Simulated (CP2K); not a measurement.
# C7H16S (1-heptanethiol) at RM1

Aim: the vertical ionisation energy of C7H16S (1-heptanethiol) at RM1, from 2 runs. 

The results are computed with CP2K 2026.2.

2 further runs of the same task are left out: 1 that didn't finish, 1 set aside as unsound or not needed.

## (1) The molecule

C7H16S: 24 atoms, total charge 0, spin state singlet. As SMILES, `CCCCCCCS`. Geometry: relaxed at GFN2-xTB. This is one conformer, not always the lowest.

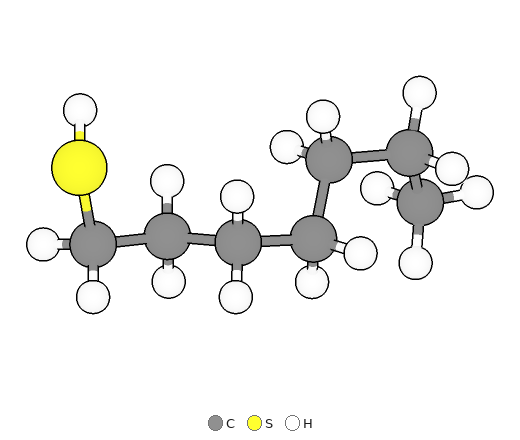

Viewed from a chosen angle; carbon grey, sulfur yellow, hydrogen white.

## (2) A single-point energy at RM1

Contents of mol.inp:

```
&GLOBAL
  PROJECT_NAME mol
  RUN_TYPE ENERGY
  PRINT_LEVEL MEDIUM
&END

&FORCE_EVAL
  METHOD QS
  &DFT
    CHARGE 0
    MULTIPLICITY 1
    # Quickstep
    &QS
      METHOD RM1
      EPS_DEFAULT 1.0E-10
      &SE
        &COULOMB
          CUTOFF [angstrom] 50
          RC_RANGE [angstrom] 0
        &END
        &EXCHANGE
          CUTOFF [angstrom] 50
          RC_RANGE [angstrom] 0
        &END
      &END
    &END
    &POISSON
      PERIODIC NONE
      POISSON_SOLVER ANALYTIC
    &END
    # self-consistent field
    &SCF
      SCF_GUESS ATOMIC
      EPS_SCF 1.0E-06
      MAX_SCF 50
      &OT ON
        MINIMIZER DIIS
        PRECONDITIONER FULL_SINGLE_INVERSE
      &END
      &OUTER_SCF
        EPS_SCF 1.0E-06
        MAX_SCF 8
      &END
    &END
    &PRINT
      &MOMENTS
        PERIODIC F
        REFERENCE COM
        MAX_MOMENT 1
      &END
      &MO_CUBES
        NLUMO 3
        NHOMO -1
        WRITE_CUBE F
      &END
      &HIRSHFELD OFF
      &END
    &END
  &END
  &SUBSYS
    # vacuum box
    &CELL
      ABC [angstrom] 13.3 15.5 11.8
      PERIODIC NONE
    &END
    &COORD
      C     -2.128290     2.549630     0.314740
      C     -0.700180     2.492130     0.845340
      C     -0.073340     1.101690     0.730790
      C      0.175860     0.677140    -0.715950
      C      0.986130    -0.613420    -0.833440
      C      0.216660    -1.846390    -0.365180
      C      1.008950    -3.129390    -0.559780
      S      2.540520    -3.180940     0.438070
      H     -2.553800     3.536550     0.482480
      H     -2.156990     2.346600    -0.752570
      H     -2.752480     1.816870     0.822470
      H     -0.082290     3.211930     0.303610
      H     -0.703920     2.787070     1.897670
      H     -0.728870     0.380510     1.223060
      H      0.881060     1.103320     1.263330
      H     -0.776390     0.546510    -1.233780
      H      0.722990     1.476140    -1.222450
      H      1.271130    -0.757820    -1.878790
      H      1.905520    -0.520700    -0.251240
      H     -0.713420    -1.933230    -0.934040
      H     -0.044830    -1.744230     0.690430
      H      0.416800    -4.006160    -0.295940
      H      1.350140    -3.227320    -1.590060
      H      1.939030    -3.066490     1.621220
    &END
    &TOPOLOGY
      &CENTER_COORDINATES
      &END
    &END
  &END
&END
```

Command:

```console
OMP_NUM_THREADS=1 cp2k.psmp mol.inp > mol.out
```

What it wrote:

```text
CP2K| version string:                                       CP2K version 2026.2
[...]
 GLOBAL| Method name                                                        CP2K
[...]
 GLOBAL| Run type                                                         ENERGY
[...]
                             - Atoms:                                         24
[...]
                             - Spherical basis functions:                     48
[...]
 Number of electrons:                                                         50
[...]
     1 OT DIIS     0.80E-01    0.0     0.18432554       -35.6244392772 -3.56E+01
[...]
    14 OT DIIS     0.80E-01    0.0     0.00000091       -47.5550039083 -3.18E-10
  *** SCF run converged in    14 steps ***
  Core-core repulsion energy [eV]:                           5379.21258814258454
  Core Hamiltonian energy [eV]:                             -1966.20393529048624
  Two-electron integral energy [eV]:                        -9414.09223700063558
  Electronic energy [eV]:                                   -6673.25005379080449
  Total energy [eV]:                                        -1294.03746564821995
  Atomic reference energy [eV]:                              1292.73089724389024
  Heat of formation [kcal/mol]:                               -30.13018557089954
[...]
 SE_DIPOLE| Moment [Debye]          1.76115776      -0.35107505       0.05559861
 SE_DIPOLE| Derivative [a.u.]       0.00000000       0.00000000       0.00000000
 *** WARNING in qs_scf_post_se.F:140 :: Printing of MO cube files not ***
 *** implemented for Semi-Empirical method.                           ***
 ENERGY| Total FORCE_EVAL ( QS ) energy [hartree]            -47.555003908279190
[...]
```

It took 1.3 s on 1 thread of Arm Neoverse N1, shared host; peak memory 0.14 GiB.

## (3) The doublet cation, same level

Contents of gas.inp:

```
&FORCE_EVAL
   METHOD Quickstep
   &DFT
      CHARGE 1
      MULTIPLICITY 2
      UNRESTRICTED_KOHN_SHAM T
      &QS
         METHOD RM1
         EPS_DEFAULT 1.0E-10
         &SE
            &COULOMB
               CUTOFF [angstrom] 50
               RC_RANGE [angstrom] 0
            &END
            &EXCHANGE
               CUTOFF [angstrom] 50
               RC_RANGE [angstrom] 0
            &END
         &END
      &END
      &POISSON
         PERIODIC NONE
         POISSON_SOLVER ANALYTIC
      &END
      &SCF
         SCF_GUESS ATOMIC
         EPS_SCF 1.0E-06
         MAX_SCF 150
         ADDED_MOS 8
         &DIAGONALIZATION
            ALGORITHM STANDARD
         &END
         &MIXING
            METHOD DIRECT_P_MIXING
            ALPHA 0.4
         &END
      &END
      &PRINT
         &MOMENTS
            PERIODIC F
            REFERENCE COM
            MAX_MOMENT 1
         &END
         &MO ON
            ENERGIES T
            OCCUPATION_NUMBERS T
            NDIGITS 6
            &EACH
               QS_SCF 0
            &END
            ADD_LAST NUMERIC
         &END
         &HIRSHFELD OFF
         &END
      &END
   &END
   &SUBSYS
      &CELL
         ABC [angstrom] 13.3 15.5 11.8
         PERIODIC NONE
      &END
      &COORD
         C     -2.128290     2.549630     0.314740
         C     -0.700180     2.492130     0.845340
         C     -0.073340     1.101690     0.730790
         C      0.175860     0.677140    -0.715950
         C      0.986130    -0.613420    -0.833440
         C      0.216660    -1.846390    -0.365180
         C      1.008950    -3.129390    -0.559780
         S      2.540520    -3.180940     0.438070
         H     -2.553800     3.536550     0.482480
         H     -2.156990     2.346600    -0.752570
         H     -2.752480     1.816870     0.822470
         H     -0.082290     3.211930     0.303610
         H     -0.703920     2.787070     1.897670
         H     -0.728870     0.380510     1.223060
         H      0.881060     1.103320     1.263330
         H     -0.776390     0.546510    -1.233780
         H      0.722990     1.476140    -1.222450
         H      1.271130    -0.757820    -1.878790
         H      1.905520    -0.520700    -0.251240
         H     -0.713420    -1.933230    -0.934040
         H     -0.044830    -1.744230     0.690430
         H      0.416800    -4.006160    -0.295940
         H      1.350140    -3.227320    -1.590060
         H      1.939030    -3.066490     1.621220
      &END
      &TOPOLOGY
         &CENTER_COORDINATES
         &END
      &END
   &END
&END
&GLOBAL
   PROJECT gas
   RUN_TYPE ENERGY
   PRINT_LEVEL MEDIUM
&END
```

Command:

```console
OMP_NUM_THREADS=1 cp2k.psmp -i gas.inp -o gas.out
```

What it wrote:

```text
CP2K| version string:                                       CP2K version 2026.2
[...]
 GLOBAL| Method name                                                        CP2K
[...]
 GLOBAL| Run type                                                         ENERGY
[...]
                             - Atoms:                                         24
[...]
                             - Spherical basis functions:                     48
[...]
 Number of electrons:                                                         25
[...]
     1 P_Mix/Diag. 0.40E+00    0.0     0.41839925       -32.9743135882 -3.30E+01
[...]
    22 DIIS/Diag.  0.21E-06    0.0     0.00000082       -47.2254087149 -4.75E-12
  *** SCF run converged in    22 steps ***
  Core-core repulsion energy [eV]:                           5379.21258814258454
  Core Hamiltonian energy [eV]:                             -1927.24105802116014
  Two-electron integral energy [eV]:                        -9474.08050889025799
  Electronic energy [eV]:                                   -6664.28131246628800
  Total energy [eV]:                                        -1285.06872432370437
  Atomic reference energy [eV]:                              1292.73089724389024
  Heat of formation [kcal/mol]:                               176.69391912165344
[...]
 SE_DIPOLE| Moment [Debye]         -5.82810619      10.38031902      -0.76660878
 SE_DIPOLE| Derivative [a.u.]       0.00000000       0.00000000       0.00000000
 ENERGY| Total FORCE_EVAL ( QS ) energy [hartree]            -47.225408714892708
[...]
```

Run time: 0.58 s. Hardware: 1 thread of Arm Neoverse N1, shared host; peak memory 0.14 GiB.

## (4) Outcome

At RM1:

| quantity | value |
| --- | --- |
| singlet C7H16S: total energy | -47.55500 Eh |
| singlet C7H16S: dipole moment | 1.80 D |
| singlet C7H16S: heat of formation | -30.1 kcal/mol |
| doublet cation: total energy | -47.22541 Eh |
| doublet cation: HOMO energy (highest over α and β) | -13.78 eV |
| doublet cation: LUMO energy (lowest over α and β) | -8.63 eV |
| doublet cation: heat of formation | 176.7 kcal/mol |
| vertical ionisation energy (to the doublet cation) | 8.969 eV |

What this shows: Removing an electron at fixed nuclei costs 8.97 eV (865 kJ/mol).
